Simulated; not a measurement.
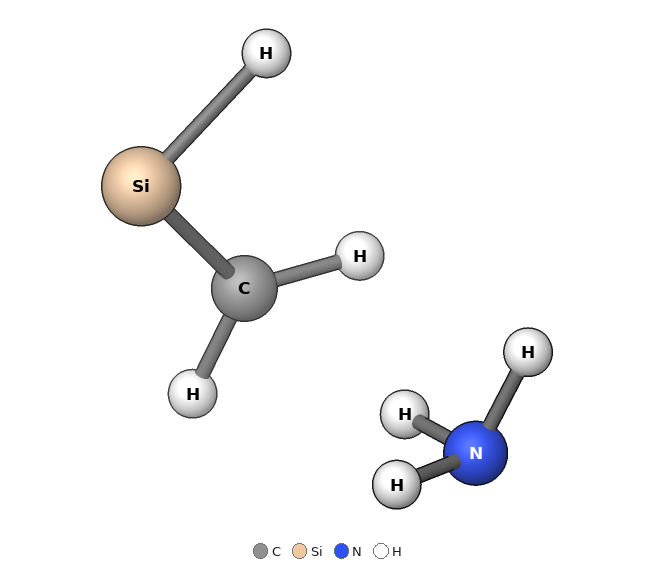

Rendered structure (ball-and-stick style). Every bond is drawn as one stick, whatever its order.

State: charge −1, singlet. Computed geometry: PBE0-D4/def2-TZVPD optimisation. No frequency run is at hand to confirm it as a minimum.

**Which formula does it have?**

CH₆NSi⁻, 9 atoms: 1 carbon, 6 hydrogen, 1 nitrogen and 1 silicon. Judged by distances it falls into 2 fragments: CH3Si, NH3.

**How many atoms are distinct by symmetry?**

9: 1 C, 1 Si, 1 N, 1 H, 1 H, 1 H, 1 H, 1 H, 1 H.

**Which point group does it belong to?**

C1.

**How many bonds of each kind are drawn?**

3 N–H, 2 C–H, 1 C–Si, 1 Si–H. Sticks follow a distance rule.

Timing: the PBE0-D4/def2-TZVPD run behind this (9 atoms in its input) needed 29 s on 2 threads of Intel Xeon Platinum 8488C. The host was shared with other jobs. The program was a development build.
